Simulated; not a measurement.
# Binding across the interface in h-BN/1T-TaS2 heterobilayer (59 atoms)

Aim: the interaction energy between the two parts of h-BN/1T-TaS2 heterobilayer (59 atoms) and its distance dependence.

Calculated with an electronic-structure code; Kohn-Sham DFT, PBE+D3(BJ), PAW (set soft_2), plane waves.

### 1. The structure

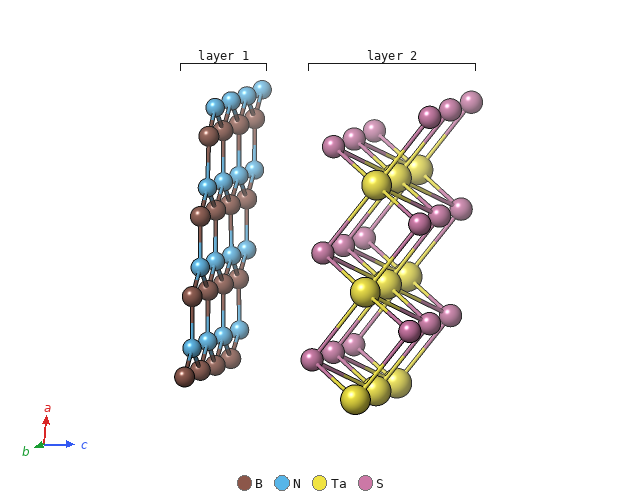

The starting structure, seen from the side, with the c axis across the page (boron brown, nitrogen blue, tantalum yellow, sulfur pink).

The cell holds 59 atoms: 16 B, 16 N, 9 Ta and 18 S. Cell: a = 10.048 Å, b = 10.048 Å, c = 18.370 Å, α = 90.0°, β = 90.0°, γ = 120.0°. It derives from BN and TaS2. 16 cells of h-BN (a = 2.504 Å, strained +0.32 %) and 9 cells of 1T-TaS2 (a = 3.36 Å, -0.32 %) on one hexagonal cell, twist 0.00 deg; facing planes 3.31 Å apart; 12 Å of vacuum; displaced by a Gaussian of 0.01 Å. Regions: layer 1, 32 atoms (16 B and 16 N); layer 2, 27 atoms (9 Ta and 18 S). Vacuum lies along c.

Coordinates:

```xyz
59
Lattice="10.0480 0.0000 0.0000 -5.0240 8.7018 0.0000 0.0000 0.0000 18.3700" Properties=species:S:1:pos:R:3
B     0.0053    1.4571    5.9916
N     1.2570    0.7374    6.0213
B    -1.2765    3.6251    5.9910
N    -0.0085    2.9020    5.9952
B    -2.5106    5.8075    6.0044
N    -1.2426    5.0759    5.9938
B    -3.7820    7.9672    5.9967
N    -2.5279    7.2489    5.9899
B     2.5078    1.4552    5.9914
N     3.7774    0.7243    6.0026
B     1.2688    3.6345    6.0022
N     2.5174    2.9047    6.0180
B     0.0026    5.7984    6.0039
N     1.2651    5.0797    5.9912
B    -1.2636    7.9730    5.9943
N    -0.0024    7.2704    6.0053
B     5.0108    1.4536    6.0053
N     6.2709    0.7429    6.0077
B     3.7626    3.6240    5.9781
N     5.0204    2.9182    6.0053
B     2.5202    5.7949    6.0017
N     3.7594    5.0807    6.0009
B     1.2521    7.9718    6.0048
N     2.5058    7.2531    5.9872
B     7.5281    1.4586    6.0121
N     8.7947    0.7310    6.0031
B     6.2842    3.6064    6.0007
N     7.5273    2.9048    6.0114
B     5.0166    5.7885    5.9875
N     6.2945    5.0868    6.0026
B     3.7633    7.9749    6.0276
N     5.0154    7.2576    5.9877
Ta    5.9003    1.6353   10.8468
S     5.8924    3.5671    9.3189
S     7.5680    2.5893   12.3696
Ta    4.2164    4.5419   10.8238
S     4.2231    6.4669    9.3182
S     5.8983    5.4921   12.3581
Ta    2.5508    7.4488   10.8453
S     7.5686    0.6874    9.3108
S     4.2183    8.4232   12.3643
Ta   -0.8038    1.6601   10.8352
S    -0.8068    3.5855    9.3143
S     0.8618    2.6180   12.3685
Ta   -2.4732    4.5510   10.8287
S    -2.4714    6.4844    9.2969
S    -0.8162    5.5098   12.3573
Ta   -4.1710    7.4408   10.8302
S     0.8685    0.6739    9.3066
S    -2.4909    8.4096   12.3816
Ta    2.5424    1.6493   10.8343
S     2.5446    3.5842    9.3110
S     4.2159    2.5905   12.3715
Ta    0.8713    4.5532   10.8355
S     0.8715    6.5014    9.3134
S     2.5548    5.5221   12.3494
Ta   -0.8058    7.4499   10.8146
S     4.2179    0.6565    9.3132
S     0.8785    8.4048   12.3693
```

What the set-up can't give: The levels lack spin–orbit coupling, which is large for the heavy elements here.

### 2. Single point at the start

The forces at the start show how far the geometry lies from a minimum of this functional.

input.yaml reads:

```yaml
crystal:
  lattice:
    - [10.048, 0.0, 0.0]
    - [-5.024, 8.70182, 0.0]
    - [0.0, 0.0, 18.37]
  atoms:
    - { symbol: B, position: [0.08425, 0.16745, 0.32616] }
    - { symbol: "N", position: [0.16747, 0.08474, 0.32778] }
    - { symbol: B, position: [0.08125, 0.41659, 0.32613] }
    - { symbol: "N", position: [0.1659, 0.33349, 0.32636] }
    - { symbol: B, position: [0.08383, 0.66739, 0.32686] }
    - { symbol: "N", position: [0.16799, 0.58331, 0.32628] }
    - { symbol: B, position: [0.0814, 0.91558, 0.32644] }
    - { symbol: "N", position: [0.16493, 0.83303, 0.32607] }
    - { symbol: B, position: [0.3332, 0.16723, 0.32615] }
    - { symbol: "N", position: [0.41755, 0.08323, 0.32676] }
    - { symbol: B, position: [0.33511, 0.41767, 0.32674] }
    - { symbol: "N", position: [0.41744, 0.3338, 0.3276] }
    - { symbol: B, position: [0.33343, 0.66634, 0.32683] }
    - { symbol: "N", position: [0.41778, 0.58375, 0.32614] }
    - { symbol: B, position: [0.33237, 0.91625, 0.32631] }
    - { symbol: "N", position: [0.41751, 0.8355, 0.32691] }
    - { symbol: B, position: [0.58221, 0.16705, 0.32691] }
    - { symbol: "N", position: [0.66678, 0.08537, 0.32704] }
    - { symbol: B, position: [0.58269, 0.41646, 0.32543] }
    - { symbol: "N", position: [0.66732, 0.33535, 0.32691] }
    - { symbol: B, position: [0.58379, 0.66594, 0.32671] }
    - { symbol: "N", position: [0.66608, 0.58387, 0.32667] }
    - { symbol: B, position: [0.58267, 0.91611, 0.32688] }
    - { symbol: "N", position: [0.66614, 0.83351, 0.32592] }
    - { symbol: B, position: [0.83302, 0.16762, 0.32728] }
    - { symbol: "N", position: [0.91727, 0.08401, 0.32679] }
    - { symbol: B, position: [0.83264, 0.41444, 0.32666] }
    - { symbol: "N", position: [0.91604, 0.33381, 0.32724] }
    - { symbol: B, position: [0.83187, 0.66521, 0.32594] }
    - { symbol: "N", position: [0.91873, 0.58457, 0.32676] }
    - { symbol: B, position: [0.83276, 0.91646, 0.32812] }
    - { symbol: "N", position: [0.91616, 0.83403, 0.32595] }
    - { symbol: Ta, position: [0.68118, 0.18793, 0.59046] }
    - { symbol: S, position: [0.79139, 0.40992, 0.50729] }
    - { symbol: S, position: [0.90196, 0.29756, 0.67336] }
    - { symbol: Ta, position: [0.6806, 0.52195, 0.58921] }
    - { symbol: S, position: [0.79188, 0.74317, 0.50725] }
    - { symbol: S, position: [0.90258, 0.63114, 0.67273] }
    - { symbol: Ta, position: [0.68187, 0.85601, 0.59038] }
    - { symbol: S, position: [0.79274, 0.079, 0.50685] }
    - { symbol: S, position: [0.9038, 0.96798, 0.67307] }
    - { symbol: Ta, position: [0.01539, 0.19078, 0.58983] }
    - { symbol: S, position: [0.12573, 0.41204, 0.50704] }
    - { symbol: S, position: [0.2362, 0.30086, 0.6733] }
    - { symbol: Ta, position: [0.01536, 0.52299, 0.58948] }
    - { symbol: S, position: [0.12663, 0.74518, 0.50609] }
    - { symbol: S, position: [0.23536, 0.63318, 0.67269] }
    - { symbol: Ta, position: [0.01244, 0.85509, 0.58956] }
    - { symbol: S, position: [0.12516, 0.07744, 0.50662] }
    - { symbol: S, position: [0.23531, 0.96642, 0.67401] }
    - { symbol: Ta, position: [0.34779, 0.18953, 0.58978] }
    - { symbol: S, position: [0.45919, 0.41189, 0.50686] }
    - { symbol: S, position: [0.56843, 0.2977, 0.67346] }
    - { symbol: Ta, position: [0.34834, 0.52325, 0.58985] }
    - { symbol: S, position: [0.4603, 0.74713, 0.50699] }
    - { symbol: S, position: [0.57155, 0.63459, 0.67226] }
    - { symbol: Ta, position: [0.34787, 0.85613, 0.58871] }
    - { symbol: S, position: [0.4575, 0.07544, 0.50698] }
    - { symbol: S, position: [0.57037, 0.96587, 0.67334] }
kpoints:
  mp_grid: { grid: [3, 3, 1] }
hamiltonian:
  xc: pbe
  dispersion: d3bj
scf:
  occupations: { method: gaussian, width: 0.05 }
output:
  forces: true
```

Started as:

```sh
dft run input.yaml --threads 8 --pin off --max-ram 15872MiB --backend cpu --events-out ev --progress --plain --runs-dir out
```

Numbers of over 12 decimals in the logs are rounded to 6 here.

Log:

```text
Engine: dft, aarch64-unknown-linux-gnu
Pseudopotentials: kind: paw
Pseudopotential: B, paw, valence charge 3, recommended cutoff 420 eV (normal), B.paw
Pseudopotential: N, paw, valence charge 5, recommended cutoff 420 eV (normal), N.paw
Pseudopotential: Ta, paw, valence charge 13, recommended cutoff 420 eV (normal), Ta.paw
Pseudopotential: S, paw, valence charge 6, recommended cutoff 420 eV (normal), S.paw
[... 5 lines on functional and potentials left out ...]
Crystal: 59 atoms, lattice volume = 1606.197 Å³
Basis set: ecut = 420 eV, 31333 PW (Γ), exchange–correlation on 144×144×250 points (8 copies of the dense FFT grid, shifted against one another)
Bands: 236, of which v1, the nominal top of the filled ones, is band 177 counted from 1 (176 counted from 0)
Symmetry: 1 space group operations
Space group: P1 (ITA 1), of the structure as read, at distance tolerance 1.2e-4 Å
k-points: 5 of 9 (time reversal used)
[... 9 lines on functional and potentials left out ...]
Initial density: superposition of atomic densities (neutral atoms: chi_scale 0, normalization atom), corrected by the library's trained network
Initial wavefunctions: pseudopotential atomic-orbital guess
Functional: x = pbe(κ = 0.804, μ = 0.219515), c = pbe(β = 0.066725)
SCF iter   1: F=—  HF=-114345.927620 eV  |F-HF|=—  |Δ(HF+E_count)|=         —  Δρ=2.98e-3  dr2=8.71e-1  ethr=1.77e-3  ⟨swp⟩=7.2  Hψ=5556  notcnv=0  defer=133
preconditioner: auto → LDOS  [insulator: Δε(μ)=0.210 eV  Ē_g=10.359 eV  σ=0.050 eV  W_gap=0.57  n_scr=258 (ndim 8)  ℏωp=15.5 eV  f_vac=0.471  D(μ)=28.39/eV (n_scr^D=148)  ε∞_Penn≈3.2  β→1.0]
SCF iter   2: F=—  HF=-114345.872156 eV  |F-HF|=—  |Δ(HF+E_count)|=   5.55e-2  Δρ=1.70e-3  dr2=1.45e-1  ethr=2.47e-4  ⟨swp⟩=2.4  Hψ=1861  notcnv=0  defer=251
SCF iter   3: F=—  HF=-114345.877084 eV  |F-HF|=—  |Δ(HF+E_count)|=   4.93e-3  Δρ=2.12e-3  dr2=1.34e-1  ethr=4.12e-5  ⟨swp⟩=2.0  Hψ=1627  notcnv=0  defer=96
automatic band count: iteration 3 solves 205 bands in place of 236: the levels show a gap, and the empty bands left out lie too high to hold charge; the band table lists the bands solved (type scf.n_extra_bands for more)
SCF iter   4: F=—  HF=-114345.845362 eV  |F-HF|=—  |Δ(HF+E_count)|=   3.17e-2  Δρ=4.41e-4  dr2=5.96e-3  ethr=3.80e-5  ⟨swp⟩=2.0  Hψ=1612  notcnv=0  defer=96
SCF iter   5: F=—  HF=-114345.845620 eV  |F-HF|=—  |Δ(HF+E_count)|=   2.58e-4  Δρ=1.88e-4  dr2=6.50e-4  ethr=1.69e-6  ⟨swp⟩=2.0  Hψ=1625  notcnv=0  defer=96
SCF iter   6: F=—  HF=-114345.845630 eV  |F-HF|=—  |Δ(HF+E_count)|=   9.85e-6  Δρ=8.06e-5  dr2=1.19e-4  ethr=1.84e-7  ⟨swp⟩=2.6  Hψ=1647  notcnv=0  defer=96
SCF iter   7: F=—  HF=-114345.845669 eV  |F-HF|=—  |Δ(HF+E_count)|=   3.91e-5  Δρ=2.33e-5  dr2=1.06e-5  ethr=3.38e-8  ⟨swp⟩=2.0  Hψ=1600  notcnv=0  defer=96
SCF iter   8: F=—  HF=-114345.844431 eV  |F-HF|=—  |Δ(HF+E_count)|=   1.24e-3  Δρ=1.04e-5  dr2=2.60e-6  ethr=3.01e-9  ⟨swp⟩=2.2  Hψ=1732  notcnv=0  defer=99
SCF iter   9: F=—  HF=-114345.844432 eV  |F-HF|=—  |Δ(HF+E_count)|=   6.68e-7  Δρ=4.40e-6  dr2=5.79e-7  ethr=7.37e-10  ⟨swp⟩=2.0  Hψ=1614  notcnv=0  defer=99
SCF iter  10: F=—  HF=-114345.844433 eV  |F-HF|=—  |Δ(HF+E_count)|=   8.17e-7  Δρ=2.17e-6  dr2=1.40e-7  ethr=1.64e-10  ⟨swp⟩=2.0  Hψ=1571  notcnv=0  defer=99
SCF iter  11: F=-114345.844433 eV  HF=-114345.844433 eV  |F-HF|=3.78e-9  |Δ(HF+E_count)|=   1.59e-8  Δρ=1.07e-6  dr2=4.04e-8  ethr=2.83e-11  ⟨swp⟩=5.0  Hψ=3434  notcnv=0
SCF 1 converged in 11 iterations: F = -114345.844433 eV  dr2 = 4.04e-8
  greatest PAW one-centre occupation: 0.999 electrons in one spin orbital (limit 2), on the Ta atom at site 38 (counted from 0), in its partial waves of l = 0
SCF converged after 11 iterations
Free energy (F): -114345.844433 eV
Harris-Foulkes:  -114345.844433 eV  (|F-HF|=3.78e-9)
Internal energy: -114345.808967 eV  (E = F + TS)
E sigma→0 (E₀):  -114345.826700 eV
Entropy (-TS):   -0.035466 eV (-0.601 meV/atom)
Fermi energy:    1.913578 eV
--- Per-component energies (eV) ---
  E_band       = -4405.432106
  E_kinetic    = 8150.254959
  E_local      = -127144.402132  (includes V_loc(G=0)·N_el)
  E_nonlocal   = 1563.932576
  E_hartree    = 59870.196169
  E_xc         = -5192.727010
  E_vxc        = -5244.552833  (∫ρ·V_xc dr)
  E_paw        = -89683.133796  (= ΣΔE_a)
  E_vpaw       = -1471.034271  (= ΣTr[D̂ρ^β])
  E_aug_tail   = 0.002931  (compensation charges beyond the density's cutoff)
  E_ewald      = 38102.291339
  E_disp       = -12.224004  (pairwise vdW)
  E_smearing   = -0.035466  (= −TS)
  E_closure    = 0.000000  (closes the sum)
  Σ components = -114345.844433   (vs F -114345.844433, Δ=0.00e0)
--- Forces (eV/Å), atoms counted from 1 ---
  atom   1  B     -0.31040900    -0.02511045     0.23512933
  atom   2  N      0.02241972    -0.67090179    -0.35075072
  atom   3  B      0.90171521     0.13441167     0.16282796
  atom   4  N      0.38256094     0.40939266    -0.10670963
  atom   5  B      0.29715388    -0.20781947    -0.09176353
  atom   6  N     -0.66827881     0.12213971     0.05180978
  atom   7  B      0.21201372     0.73034277     0.05709958
  atom   8  N      0.50016791     0.31550183    -0.02397457
  atom   9  B      0.38391868    -0.21040581     0.31675825
  atom  10  N     -0.97236989     0.05049151    -0.20612081
  atom  11  B     -0.76446621    -0.31914738     0.00536510
  atom  12  N     -0.21213209    -0.17883878    -0.36008311
  atom  13  B      0.21933622     0.46567612    -0.07476773
  atom  14  N     -0.20326648    -0.03349497     0.10524002
[...]
atom  58  S      0.01217948     0.29390607    -0.23038759
  atom  59  S     -0.13303858    -0.03324145     0.16510438
  max |Σ_I F_I| component: 2.03e-4 eV/Å
```

The job ended after 38 s (8 threads of Arm Neoverse V1, shared host; peak memory 7.4 GiB).

Reading the cycles: dr2 is the Hartree energy of the density residual (eV), the measure of convergence; HF is the Harris–Foulkes estimate of the energy, which meets the free energy F at convergence.

The r.m.s. force at the start is 0.32 eV/Å.

### 3. Relaxation

The atoms are relaxed in the fixed cell, aiming at the force tolerance of the input.

input.yaml reads:

```yaml
crystal:
  lattice:
    - [10.048, 0.0, 0.0]
    - [-5.024, 8.70182, 0.0]
    - [0.0, 0.0, 18.37]
  atoms:
    [... the 59 atom lines of step 2 ...]
kpoints:
  mp_grid: { grid: [3, 3, 1] }
hamiltonian:
  xc: pbe
  dispersion: d3bj
scf:
  occupations: { method: gaussian, width: 0.05 }
output:
  forces: true
relax:
  f_tol: 0.05
  max_steps: 120
```

Log:

```text
[...]
Crystal: 59 atoms, lattice volume = 1606.197 Å³
Basis set: ecut = 420 eV, 31333 PW (Γ), exchange–correlation on 144×144×250 points (8 copies of the dense FFT grid, shifted against one another)
Bands: 236, of which v1, the nominal top of the filled ones, is band 177 counted from 1 (176 counted from 0)
Symmetry: 1 space group operations
[...]
k-points: 5 of 9 (time reversal used)
[...]
SCF iter   1: F=—  HF=-114345.927622 eV  |F-HF|=—  |Δ(HF+E_count)|=         —  Δρ=2.98e-3  dr2=8.71e-1  ethr=1.77e-3  ⟨swp⟩=7.2  Hψ=5556  notcnv=0  defer=133
[...]
SCF iter   6: F=—  HF=-114345.844402 eV  |F-HF|=—  |Δ(HF+E_count)|=   5.41e-6  Δρ=8.22e-5  dr2=1.25e-4  ethr=1.99e-7  ⟨swp⟩=2.4  Hψ=1730  notcnv=0  defer=253
SCF iter   7: F=-114345.844428 eV  HF=-114345.844423 eV  |F-HF|=4.84e-6  |Δ(HF+E_count)|=   2.12e-5  Δρ=2.33e-5  dr2=1.05e-5  ethr=1.77e-8  ⟨swp⟩=3.0  Hψ=4218  notcnv=0
SCF 1 converged in 7 iterations: F = -114345.844428 eV  dr2 = 1.05e-5
[...]
relax step   1: F+E_penalty+E_count = -114345.84442793 eV  Δ(F+E_penalty+E_count) = +0.000e0 eV  max|allowed force component| = 1.369e0 eV/Å  Δτ_max = 0.0000 Å  (7 SCF iters, dr2 threshold 6.25e-5 eV, accepted)
[...]
relax step   2: F+E_penalty+E_count = -114345.99283319 eV  Δ(F+E_penalty+E_count) = -1.484e-1 eV  max|allowed force component| = 7.660e-1 eV/Å  Δτ_max = 0.0613 Å  (7 SCF iters, dr2 threshold 1.00e-4 eV, accepted)
[...]
relax step   3: F+E_penalty+E_count = -114346.05676980 eV  Δ(F+E_penalty+E_count) = -6.394e-2 eV  max|allowed force component| = 1.515e-2 eV/Å  Δτ_max = 0.0440 Å  (7 SCF iters, dr2 threshold 3.67e-5 eV, accepted)
[...]
relax step   4: F+E_penalty+E_count = -114346.05677574 eV  Δ(F+E_penalty+E_count) = -5.939e-6 eV  max|allowed force component| = 1.489e-2 eV/Å  Δτ_max = 0.0000 Å  (5 SCF iters, accepted)
SCF converged after 5 iterations
Free energy (F): -114346.056776 eV
[...]
Internal energy: -114346.021022 eV  (E = F + TS)
E sigma→0 (E₀):  -114346.038899 eV
Entropy (-TS):   -0.035754 eV (-0.606 meV/atom)
Fermi energy:    1.892084 eV
[...]
Σ components = -114346.056776   (vs F -114346.056776, Δ=0.00e0)
--- Forces (eV/Å), atoms counted from 1 ---
  atom   1  B      0.00245191    -0.00554560     0.00109123
  atom   2  N     -0.00219495     0.00796869     0.00297061
  atom   3  B     -0.00355458     0.00122289     0.00623549
  atom   4  N     -0.00983428     0.00146314    -0.00100323
[...]
atom  59  S      0.00031397     0.00184862    -0.00038448
  max |Σ_I F_I| component: 4.06e-4 eV/Å
--- Relaxed structure (4 steps of the walk, 4 accepted, 0 SCFs on fresh bases) ---
  F+E_penalty+E_count = -114346.05677574 eV   max|allowed force component| = 1.489e-2 eV/Å
  atoms:
    - { symbol: B, position: [0.083300, 0.166976, 0.325345] }
    - { symbol: N, position: [0.166580, 0.083635, 0.323203] }
    - { symbol: B, position: [0.083280, 0.416978, 0.327737] }
    - { symbol: N, position: [0.166621, 0.333605, 0.326102] }
[...]
- { symbol: S, position: [0.569769, 0.966515, 0.673753] }
```

It took 1.9 min on 8 threads; peak memory 7.5 GiB; 15 min of CPU time.

The relaxation converged after 4 steps, 0.212 eV below its start, with a largest force component of 0.015 eV/Å.

(Part 1 of 3 ends here.)

[Logs are printed without paths, hosts, clocks, repeated set-up lines and the standing remarks that a program may print on its own settings, such as how far it seeks lower states.]

[Hosts, paths, dates, database ids (printed as entryN), source tags and the programs' standing remarks are cut or masked in the printed files.]
